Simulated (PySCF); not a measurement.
## Two runs on LuH$_{2}$O

System: LuH$_{2}$O, charge +3.
Method of run 1: RKS PBE0, Lu lcecp-1-SVP with ECP60, O def2-SVP, H def2-SVP; non-relativistic Hamiltonian with a scalar-relativistic core potential; density fitting (PySCF 2.14.0).

Text and figures count atoms from 1; the logs count them from 0 in places.

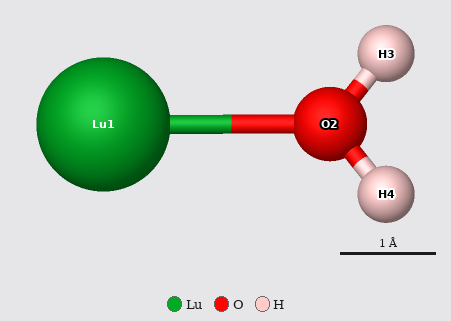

Figure 1. The structure as given in the input (ball-and-stick view, seen at a tilt; atoms are numbered from 1 in the order of the input). Sticks mark near contacts.

Input, run 1:
```python
mol = gto.M(atom='''
Lu     0.00000     0.00000     0.00000
O      0.00000     0.00000     2.38500
H      0.77000     0.00000     2.97500
H     -0.77000     0.00000     2.97500''',
    basis={'Lu': 'lcecp-1-SVP', 'O': 'def2-SVP', 'H': 'def2-SVP'},
    ecp={'Lu': 'lcecp-1-SVP'},
    charge=3, spin=0)
mf = dft.RKS(mol, xc='PBE0')
mf.grids.atom_grid = (50, 194)  # f atoms: at least (60, 302), unpruned
mf = mf.density_fit()  # Lu AutoAux, O def2-universal-JKFIT, H def2-universal-JKFIT
mf.conv_tol = 1e-08; mf.max_cycle = 55
mf.kernel(dm0)
```

The script is an equivalent of the set-up of the self-consistent field. The run itself was carried out by a driver, which started from the orbitals of the step before it where there was one and computed the further properties.

Command:
```bash
OMP_NUM_THREADS=2 python <driver script>
```

Hardware: 2 threads of Intel Xeon @ 2.50GHz (Skylake/Cascade Lake), 32 GiB of memory available, shared host.

Output (run 1):
```
init E= -104.966277408576
  HOMO = -1.82604091565197  LUMO = -1.02375912189559  gap/eV = 21.83120
cycle= 1 E= -112.630986300756  delta_E= -7.66  |g|= 3.26  |ddm|= 3.18
  HOMO = -0.806579888198282  LUMO = -0.804362464359029  gap/eV = 0.06034
cycle= 2 E= -101.427131734199  delta_E= 11.2  |g|= 3.66  |ddm|= 5.02
  HOMO = -1.35045639501908  LUMO = -0.995712436057477  gap/eV = 9.65307
cycle= 3 E= -114.088206535277  delta_E= -12.7  |g|= 1.87  |ddm|=  4.7
  HOMO = -1.39004703598309  LUMO = -0.706244541736518  gap/eV = 18.60721
cycle= 4 E= -114.540899021763  delta_E= -0.453  |g|= 1.25  |ddm|= 0.918
  HOMO = -0.996611772970439  LUMO = -0.779383656702092  gap/eV = 5.91108
cycle= 5 E= -114.870822468765  delta_E= -0.33  |g|= 0.127  |ddm|= 0.904
  HOMO = -0.984276268377869  LUMO = -0.779257673560628  gap/eV = 5.57884
cycle= 6 E= -114.875309929791  delta_E= -0.00449  |g|= 0.0367  |ddm|= 0.179
  HOMO = -0.991757284638105  LUMO = -0.779655216613588  gap/eV = 5.77159
cycle= 7 E= -114.875585033824  delta_E= -0.000275  |g|= 0.0108  |ddm|= 0.0296
  HOMO = -0.993858516164135  LUMO = -0.778288935567375  gap/eV = 5.86595
cycle= 8 E= -114.87561091173  delta_E= -2.59e-05  |g|= 0.000986  |ddm|= 0.00866
  HOMO = -0.994061912137909  LUMO = -0.778178923215878  gap/eV = 5.87448
cycle= 9 E= -114.875611101537  delta_E= -1.9e-07  |g|= 0.000247  |ddm|= 0.000594
  HOMO = -0.994113132083207  LUMO = -0.778167309674338  gap/eV = 5.87619
cycle= 10 E= -114.875611115343  delta_E= -1.38e-08  |g|= 1.7e-05  |ddm|= 0.000192
  HOMO = -0.994115552280888  LUMO = -0.778165714532892  gap/eV = 5.87629
cycle= 11 E= -114.875611115405  delta_E= -6.23e-11  |g|= 3.03e-06  |ddm|= 1.64e-05
  HOMO = -0.994113891553997  LUMO = -0.778166416537424  gap/eV = 5.87623
Extra cycle  E= -114.875611115402  delta_E= 3.44e-12  |g|= 5.2e-06  |ddm|= 6.93e-06
converged SCF energy = -114.875611115402
```

The input of run 2 differs as follows (lines with − go, lines with + come):
```diff
-Lu     0.00000     0.00000     0.00000
-O      0.00000     0.00000     2.38500
-H      0.77000     0.00000     2.97500
-H     -0.77000     0.00000     2.97500''',
+Lu     0.00000     0.00000    -0.20364
+O      0.00000     0.00000     1.90741
+H      0.78200    -0.00000     2.53851
+H     -0.78200     0.00000     2.53851''',
```

Predict how the results change.

With the same method and basis, run 2 lies 9.1 kcal/mol lower. The HOMO goes from −27.05 to −28.68 eV. The LUMO goes from −21.17 to −20.93 eV. The SCF takes 10 iterations against 11.

Output (run 2):
```
init E= -104.948472921369
  HOMO = -1.8755743426965  LUMO = -1.05174489489892  gap/eV = 22.41754
cycle= 1 E= -112.568937297839  delta_E= -7.62  |g|=  3.3  |ddm|= 3.21
cycle= 2 E= -102.019520663793  delta_E= 10.5  |g|= 3.94  |ddm|= 5.04
  HOMO = -1.44423942757877  LUMO = -0.964073811011779  gap/eV = 13.06597
cycle= 3 E= -114.269744547401  delta_E= -12.3  |g|= 1.64  |ddm|= 4.67
  HOMO = -1.31024337793562  LUMO = -0.733885111445733  gap/eV = 15.68351
cycle= 4 E= -114.683794826101  delta_E= -0.414  |g|= 0.995  |ddm|= 1.06
  HOMO = -1.04840411960957  LUMO = -0.776059490508806  gap/eV = 7.41087
cycle= 5 E= -114.88839564229  delta_E= -0.205  |g|= 0.0837  |ddm|= 0.738
  HOMO = -1.05050785000317  LUMO = -0.767774879797712  gap/eV = 7.69356
cycle= 6 E= -114.889962744539  delta_E= -0.00157  |g|= 0.0289  |ddm|= 0.108
  HOMO = -1.05265699161765  LUMO = -0.769703779250839  gap/eV = 7.69955
cycle= 7 E= -114.89014135956  delta_E= -0.000179  |g|= 0.00677  |ddm|= 0.0277
  HOMO = -1.0538295036927  LUMO = -0.769087285025539  gap/eV = 7.74823
cycle= 8 E= -114.890151255085  delta_E= -9.9e-06  |g|= 0.000973  |ddm|= 0.00494
  HOMO = -1.05397817113919  LUMO = -0.769003826958753  gap/eV = 7.75455
cycle= 9 E= -114.890151448553  delta_E= -1.93e-07  |g|= 0.000194  |ddm|= 0.00069
  HOMO = -1.05402047941811  LUMO = -0.768997422888681  gap/eV = 7.75587
cycle= 10 E= -114.890151456625  delta_E= -8.07e-09  |g|= 1.13e-05  |ddm|= 0.000138
  HOMO = -1.05402522676862  LUMO = -0.768996084123464  gap/eV = 7.75604
Extra cycle  E= -114.890151456594  delta_E= 3.09e-11  |g|= 1.76e-05  |ddm|= 1.97e-05
converged SCF energy = -114.890151456594
```

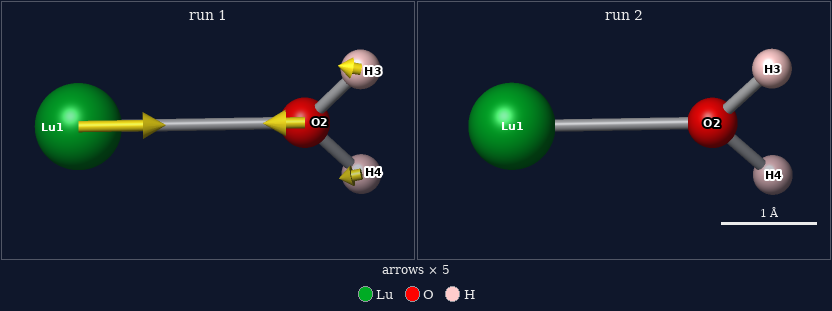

Figure 2. The two input geometries at one scale (ball-and-stick view, seen at a tilt). The yellow arrows on the first give the shifts of the atoms after the best rigid fit, magnified 5 times. The largest move after the best rigid fit is that of Lu1, 0.18 Å. Largest moves by element: Lu 0.18 Å, O 0.09 Å, H 0.05 Å. Among the contacts that change: Lu1–O2 2.385 → 2.111 Å, O2–H3 0.970 → 1.005 Å.

The two runs side by side:

| quantity | run 1 | run 2 |
| --- | --- | --- |
| outcome | converged | converged |
| total energy (hartree) | −114.875611 | −114.890151 |
| HOMO (eV) | −27.05 | −28.68 |
| LUMO (eV) | −21.17 | −20.93 |
| SCF iterations | 11 | 10 |
| basis functions | 57 | 57 |
| wall time (shared host) | 2.6 s | 0.7 s |
